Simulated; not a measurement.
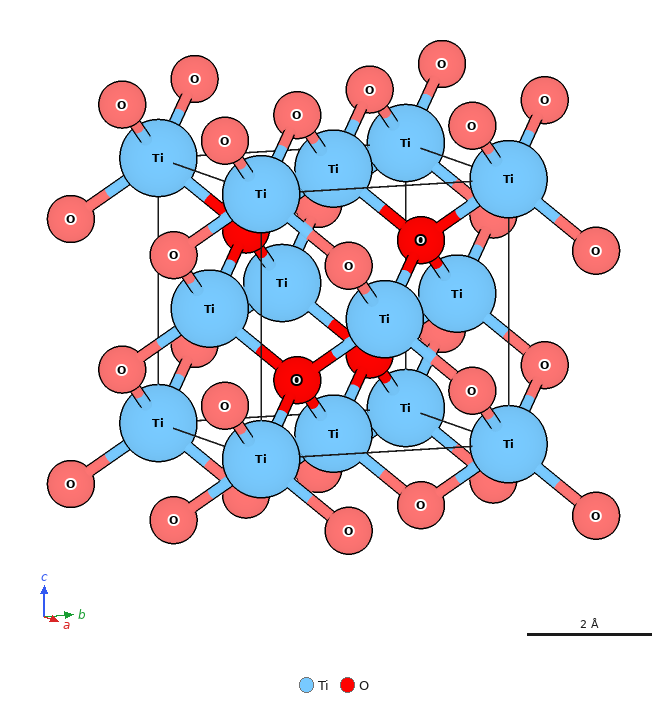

Fig. 1: The structure as given in the input (ball-and-stick view of the cell 4 times as large as that of the calculation, set on its symmetry axes, seen slightly off an axis; neighbours outside the cell are drawn fainter). An atom can appear more than once, as a periodic image. Near neighbours in the periodic cell (some may lie outside the picture): Ti has 4 O at 1.88 Å; O has 4 Ti at 1.88 Å.

## Single-point calculation of TiO (part 1 of 2)

TiO (F-43m, 2 atoms in the cell), computed with DFT r2SCAN+U, scalar-relativistic, plane waves, PAW, Ueff = 4 eV on Ti d.

The structure was built on a prototype by a generator; it need not be a known phase. The run did not end well. It belongs to a series of runs on one base structure; here: volume fm: 0.8 V/V0.

Input
```yaml
crystal:
  lattice:
    - [0.0, 2.1669083327, 2.1669083327]
    - [2.1669083327, 0.0, 2.1669083327]
    - [2.1669083327, 2.1669083327, 0.0]
  atoms:
    - { symbol: Ti, position: [0.0, 0.0, 0.0], spin: 2.5 }
    - { symbol: O, position: [0.25, 0.25, 0.25] }
basis:
  ecutwfc: 500
kpoints:
  mp_grid: { grid: [16, 16, 16] }
hamiltonian:
  xc: r2scan
  hubbard: { sites: [{ species: Ti, l: d, u_eff: 4.0 }] }
scf:
  occupations: { method: gaussian, width: 0.1 }
output:
  forces: true
  stress: true
  eigenvalues: true
  populations: true
magnetization:
  spin_polarized: true
```

Launch command:
```bash
dft run input.yaml --threads 1 --pin off --max-ram 2560MiB --backend cpu --events-out ev --progress --plain --runs-dir out
```

The program's output
```
Warning: where an SCF of this run starts from atoms to list the orders of its open shells, Ti (site 0, from 0) starts with 2.00 μB on its 3d shell, in the place of the 2.50 μB that the deck gives it: its open shells can hold no more by Hund's first rule. To start from spheres of the given moment, type scf.initial_density.shell_occupations: []
Ti: projections on atomic orbitals take those of the free atom [Ne] 3s2 3p6 3d2 4s2, of charge +0.00 (hamiltonian.pseudopotentials.projection_atoms); the dataset's partial waves leave at most 4.1e-7 of an orbital's norm unspanned inside its sphere
O: projections on atomic orbitals take those of the free atom [He] 2s2 2p4, of charge +0.00 (hamiltonian.pseudopotentials.projection_atoms); the dataset's partial waves leave at most 1.9e-8 of an orbital's norm unspanned inside its sphere
Engine: dft, x86_64-unknown-linux-gnu
Pseudopotentials: kind: paw
Pseudopotential: Ti, paw, valence charge 12, recommended cutoff 500 eV (meta_gga), Ti.paw
Pseudopotential: O, paw, valence charge 6, recommended cutoff 500 eV (meta_gga), O.paw
Functional definition: r2SCAN
  parameter k0 = 0.174
  parameter k1 = 0.065
  parameter a1 = 4.9479
  exchange = r2scan_x(k0 = k0, k1 = k1, a1 = a1)
  correlation = r2scan_c
Crystal: 2 atoms, lattice volume = 20.349 Å³
Basis set: ecut = 500 eV, 531 PW (Γ), exchange–correlation on 96×96×96 points (64 copies of the dense FFT grid, shifted against one another)
Bands: 15, of which v1, the nominal top of the filled ones, is band 9 counted from 1 (8 counted from 0)
Symmetry: 24 space group operations
Space group: F-43m (ITA 216), of the structure as read, at distance tolerance 2.7e-5 Å
Magnetic group: BNS 216.74 (UNI 1576), of the structure as read, at distance tolerance 2.7e-5 Å
k-points: 145 of 4096 (time reversal used)
Non-local potential: Ti, projectors of the file, l = 0: 3, l = 1: 2, l = 2: 3, l = 3: 1
Non-local potential: O, projectors of the file, l = 0: 2, l = 1: 2, l = 2: 1
PAW form: soft (Blöchl's): semilocal exchange-correlation on the pseudo side does not see the compensation charge
PAW frozen core: Ti, regenerated for the run's functional (the file was generated under x = pbe(κ = 0.804, μ = 0.2195149727645171), c = pbe(β = 0.06672455060314922))
PAW frozen core: O, regenerated for the run's functional (the file was generated under x = pbe(κ = 0.804, μ = 0.2195149727645171), c = pbe(β = 0.06672455060314922))
PAW one-centre angular grid: Ti, 590 points (default); XC on 160 Gauss nodes
PAW one-centre angular grid: O, 302 points (default); XC on 160 Gauss nodes
Initial density: superposition of atomic densities (chi_scale 0.1, normalization cell, long waves kept (reshape's long-wave potential 0.00 eV rms))
Starting moments: Σ|m| = 2.5 μB on 1 of 2 sites
Initial wavefunctions: pseudopotential atomic-orbital guess
Functional: x = r2scan, c = r2scan; τ floored in thin density (d = 2e-4 eV/Å³)
SCF iter   1: F=—  HF=-3069.738345 eV  |F-HF|=—  |Δ(HF+E_count)|=         —  Δρ=9.16e-2 (↑3.24e-2 ↓9.16e-2)  dr2=1.32e0  dr2_τ=8.53e-2  dr2_m=5.91e-1  M=2.000 μB ∫|m|=2.181 μB  β_m=0.30  ethr=3.10e-3  ⟨swp⟩=4.9  Hψ=18777  notcnv=0
preconditioner: auto → none  [metal: Δε(μ)=0.016 eV  Ē_g=14.935 eV  σ=0.100 eV  W_gap=0.09  n_scr=8 (ndim 8)  ℏωp=26.0 eV  f_vac=0.000  D(μ)=1.44/eV (n_scr^D=14)  sad-step TF]
SCF iter   2: F=—  HF=-3070.022256 eV  |F-HF|=—  |Δ(HF+E_count)|=   2.84e-1  Δρ=6.56e-2 (↑3.13e-2 ↓6.56e-2)  dr2=6.32e-1  dr2_τ=1.76e-2  dr2_m=3.60e-1  M=1.998 μB ∫|m|=2.136 μB  β_m=0.30  ethr=3.10e-3  ⟨swp⟩=2.2  Hψ=8277  notcnv=0  defer=229  κ⁻¹=1.0e0(r=1)
SCF iter   3: F=—  HF=-3070.207288 eV  |F-HF|=—  |Δ(HF+E_count)|=   1.85e-1  Δρ=3.98e-2 (↑3.86e-2 ↓3.98e-2)  dr2=4.52e-2  dr2_τ=1.05e-2  dr2_m=2.72e-1  M=1.992 μB ∫|m|=2.095 μB  β_m=0.30  ethr=3.10e-3  ⟨swp⟩=3.0  Hψ=7881  notcnv=0  defer=229  κ⁻¹=5.4e-2(r=2)
SCF iter   4: F=—  HF=-3070.363645 eV  |F-HF|=—  |Δ(HF+E_count)|=   1.56e-1  Δρ=3.17e-2 (↑3.17e-2 ↓2.78e-2)  dr2=1.24e-2  dr2_τ=4.83e-3  dr2_m=1.60e-1  M=1.995 μB ∫|m|=2.086 μB  β_m=0.30  ethr=2.51e-4  ⟨swp⟩=2.8  Hψ=7666  notcnv=0  defer=236  κ⁻¹=7.3e-3(r=3)
SCF iter   5: F=—  HF=-3070.446539 eV  |F-HF|=—  |Δ(HF+E_count)|=   8.29e-2  Δρ=2.14e-2 (↑2.14e-2 ↓2.12e-2)  dr2=3.09e-4  dr2_τ=2.45e-3  dr2_m=8.44e-2  M=1.999 μB ∫|m|=2.088 μB  β_m=0.30  ethr=6.91e-5  ⟨swp⟩=2.4  Hψ=8195  notcnv=0  defer=236  κ⁻¹=1.2e-4(r=4)
SCF iter   6: F=—  HF=-3070.495019 eV  |F-HF|=—  |Δ(HF+E_count)|=   4.85e-2  Δρ=1.65e-2 (↑1.65e-2 ↓1.55e-2)  dr2=3.32e-4  dr2_τ=1.33e-3  dr2_m=4.74e-2  M=2.000 μB ∫|m|=2.086 μB  β_m=0.30  ethr=1.72e-6  ⟨swp⟩=2.1  Hψ=7585  notcnv=0  defer=236  κ⁻¹=2.0e-5(r=5)
SCF iter   7: F=—  HF=-3070.523914 eV  |F-HF|=—  |Δ(HF+E_count)|=   2.89e-2  Δρ=1.28e-2 (↑1.28e-2 ↓1.12e-2)  dr2=8.36e-4  dr2_τ=7.12e-4  dr2_m=2.61e-2  M=2.000 μB ∫|m|=2.086 μB  β_m=1.20  ethr=1.72e-6  ⟨swp⟩=2.0  Hψ=7107  notcnv=0  defer=236
Mixer restart at iter 7: flushing history
spin-set hold released at iteration 7 (site moments contracting): the magnetisation degrees of freedom join the quasi-Newton model from the next iteration; the mixer history was flushed
SCF iter   8: F=—  HF=-3070.549107 eV  |F-HF|=—  |Δ(HF+E_count)|=   2.52e-2  Δρ=3.40e-3 (↑3.40e-3 ↓2.17e-3)  dr2=1.13e-3  dr2_τ=5.50e-5  dr2_m=3.29e-4  M=2.000 μB ∫|m|=2.090 μB  β_m=1.20  ethr=1.72e-6  ⟨swp⟩=2.7  Hψ=9264  notcnv=0  defer=238  κ⁻¹=1.0e0(r=1)
SCF iter   9: F=—  HF=-3070.562358 eV  |F-HF|=—  |Δ(HF+E_count)|=   1.33e-2  Δρ=3.76e-3 (↑3.76e-3 ↓1.81e-3)  dr2=1.68e-3  dr2_τ=3.37e-5  dr2_m=2.29e-4  M=2.000 μB ∫|m|=2.093 μB  β_m=1.20  ethr=1.72e-6  ⟨swp⟩=2.0  Hψ=6758  notcnv=0  defer=236  κ⁻¹=3.9e-2(r=2)
SCF iter  10: F=—  HF=-3070.565540 eV  |F-HF|=—  |Δ(HF+E_count)|=   3.18e-3  Δρ=3.75e-3 (↑3.75e-3 ↓1.84e-3)  dr2=1.79e-3  dr2_τ=3.00e-5  dr2_m=2.03e-4  M=2.000 μB ∫|m|=2.094 μB  β_m=1.20  ethr=1.72e-6  ⟨swp⟩=1.4  Hψ=5120  notcnv=0  defer=231  κ⁻¹=3.8e-4(r=3)
SCF iter  11: F=—  HF=-3070.585747 eV  |F-HF|=—  |Δ(HF+E_count)|=   2.02e-2  Δρ=3.63e-3 (↑3.63e-3 ↓1.83e-3)  dr2=1.92e-3  dr2_τ=3.33e-5  dr2_m=1.90e-4  M=2.000 μB ∫|m|=2.098 μB  β_m=1.20  ethr=1.72e-6  ⟨swp⟩=2.0  Hψ=7405  notcnv=0  defer=230  κ⁻¹=1.8e-4(r=4)
SCF iter  12: F=—  HF=-3070.645606 eV  |F-HF|=—  |Δ(HF+E_count)|=   5.99e-2  Δρ=2.14e-3 (↑2.14e-3 ↓1.62e-3)  dr2=1.41e-3  dr2_τ=2.74e-5  dr2_m=2.91e-4  M=2.000 μB ∫|m|=2.107 μB  β_m=1.20  ethr=1.72e-6  ⟨swp⟩=3.5  Hψ=11709  notcnv=0  defer=214  κ⁻¹=1.7e-4(r=5)
SCF iter  13: F=—  HF=-3070.648837 eV  |F-HF|=—  |Δ(HF+E_count)|=   3.23e-3  Δρ=1.54e-3 (↑1.54e-3 ↓4.58e-4)  dr2=4.52e-4  dr2_τ=1.15e-5  dr2_m=8.82e-5  M=2.000 μB ∫|m|=2.106 μB  β_m=1.20  ethr=1.72e-6  ⟨swp⟩=2.0  Hψ=8187  notcnv=0  defer=244  κ⁻¹=5.3e-5(r=6)
SCF iter  14: F=—  HF=-3070.650845 eV  |F-HF|=—  |Δ(HF+E_count)|=   2.01e-3  Δρ=4.62e-4 (↑4.62e-4 ↓2.79e-4)  dr2=6.16e-5  dr2_τ=1.44e-6  dr2_m=6.99e-6  M=2.000 μB ∫|m|=2.105 μB  β_m=1.20  ethr=1.72e-6  ⟨swp⟩=2.0  Hψ=7997  notcnv=0  defer=244  κ⁻¹=4.9e-5(r=7)
SCF iter  15: F=—  HF=-3070.651174 eV  |F-HF|=—  |Δ(HF+E_count)|=   3.29e-4  Δρ=2.26e-4 (↑2.26e-4 ↓1.60e-4)  dr2=1.66e-5  dr2_τ=2.64e-7  dr2_m=1.68e-6  M=2.000 μB ∫|m|=2.104 μB  β_m=1.20  ethr=3.42e-7  ⟨swp⟩=2.0  Hψ=6969  notcnv=0  defer=244  κ⁻¹=4.8e-5(r=8)
SCF iter  16: F=—  HF=-3070.651124 eV  |F-HF|=—  |Δ(HF+E_count)|=   4.98e-5  Δρ=3.16e-4 (↑3.16e-4 ↓7.49e-5)  dr2=9.35e-6  dr2_τ=4.51e-7  dr2_m=4.50e-6  M=2.000 μB ∫|m|=2.102 μB  β_m=1.20  ethr=9.22e-8  ⟨swp⟩=2.0  Hψ=6858  notcnv=0  defer=244  κ⁻¹=2.0e-4(r=8)
SCF iter  17: F=—  HF=-3070.651197 eV  |F-HF|=—  |Δ(HF+E_count)|=   7.36e-5  Δρ=1.08e-4 (↑1.08e-4 ↓2.72e-5)  dr2=1.76e-6  dr2_τ=4.29e-8  dr2_m=4.31e-7  M=2.000 μB ∫|m|=2.101 μB  β_m=1.20  ethr=5.19e-8  ⟨swp⟩=2.0  Hψ=6853  notcnv=0  defer=244  κ⁻¹=9.7e-5(r=8)
SCF iter  18: F=—  HF=-3070.651210 eV  |F-HF|=—  |Δ(HF+E_count)|=   1.27e-5  Δρ=4.50e-5 (↑4.50e-5 ↓7.72e-6)  dr2=4.75e-7  dr2_τ=6.87e-9  dr2_m=8.17e-8  M=2.000 μB ∫|m|=2.101 μB  β_m=1.20  ethr=9.79e-9  ⟨swp⟩=2.0  Hψ=6778  notcnv=0  defer=244  κ⁻¹=2.3e-5(r=8)
SCF iter  19: F=—  HF=-3070.651210 eV  |F-HF|=—  |Δ(HF+E_count)|=   2.30e-7  Δρ=2.47e-5 (↑2.47e-5 ↓3.84e-6)  dr2=8.21e-8  dr2_τ=4.08e-9  dr2_m=2.68e-8  M=2.000 μB ∫|m|=2.101 μB  β_m=1.20  ethr=5.56e-10  ⟨swp⟩=4.9  Hψ=19332  notcnv=0  κ⁻¹=2.5e-6(r=8)
SCF iter  20: F=-3070.651211 eV  HF=-3070.651210 eV  |F-HF|=4.06e-8  |Δ(HF+E_count)|=   2.75e-7  Δρ=4.30e-6 (↑4.30e-6 ↓2.65e-6)  dr2=4.78e-9  dr2_τ=1.69e-10  dr2_m=4.56e-10  M=2.000 μB ∫|m|=2.101 μB  ethr=4.56e-10  ⟨swp⟩=5.0  Hψ=18100  notcnv=0
SCF 1 converged in 20 iterations: F = -3070.651211 eV  dr2 = 4.78e-9
  greatest PAW one-centre occupation: 1.007 electrons in one spin orbital (limit 2), on the Ti atom at site 0 (counted from 0), in its partial waves of l = 1
Symmetry: 8 space group operations
k-points: 349 of 4096 (time reversal used)
Initial density: read from a saved state, or passed on in memory by an earlier SCF of this step, an earlier step, the calling program or the single point that the run made first
Starting moments: Σ|m| = 2.5 μB on 1 of 2 sites; this step starts from the density that it was given
Initial wavefunctions: those read from a saved state, or passed on in memory by an earlier step or the calling program
iter 1 solved again at ethr=2.66e-11 eV; its pass at ethr=5.56e-6 eV (dr2=4.78e-9 eV) is discarded
```

The r2SCAN+U single point behind this (2 atoms in its input) was stopped at its time limit after 4.1 min of wall time on one thread of AMD EPYC 9R45 (Zen 5), with a peak memory of 1.7 GiB. The host was shared, and the program was a development build.
